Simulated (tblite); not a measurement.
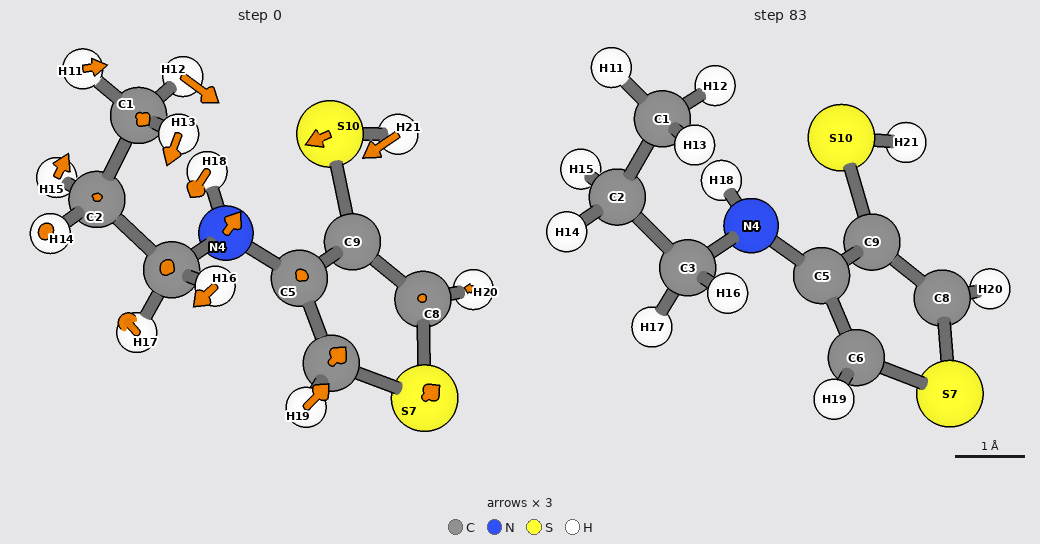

The structure of C7H11NS2 before (left) and after (right) a relaxation, at one scale. The orange arrows give the displacements, 3 times their true length.

A ball-and-stick model, seen from a free direction.

The calculation used tblite, GFN2-xTB geometry optimisation, gas phase. 

Question: Describe what moved and what it gained.

Answer: After 83 geometry steps the energy has fallen by 2.35 kcal/mol. H12 moves most after the best rigid fit: 0.26 Å. By element the largest moves are H 0.26 Å, N 0.15 Å, C 0.15 Å, S 0.14 Å. Among the contacts that change: C2–C3 1.546 → 1.526 Å, C8–C9 1.376 → 1.356 Å, C1–H11 1.106 → 1.087 Å, S10–H21 1.344 → 1.329 Å. Among the angles between lasting bonds that change: C5–N4–H18 119.9° → 113.7°, N4–C3–H16 111.4° → 107.9°, C9–S10–H21 98.6° → 95.6°.

Cost: the GFN2-xTB geometry optimisation behind this (21 atoms in its input) took 1.1 s of wall time on one thread of Intel Xeon at 2.7 GHz, with a peak memory of 0.18 GiB. The host was shared with other jobs.
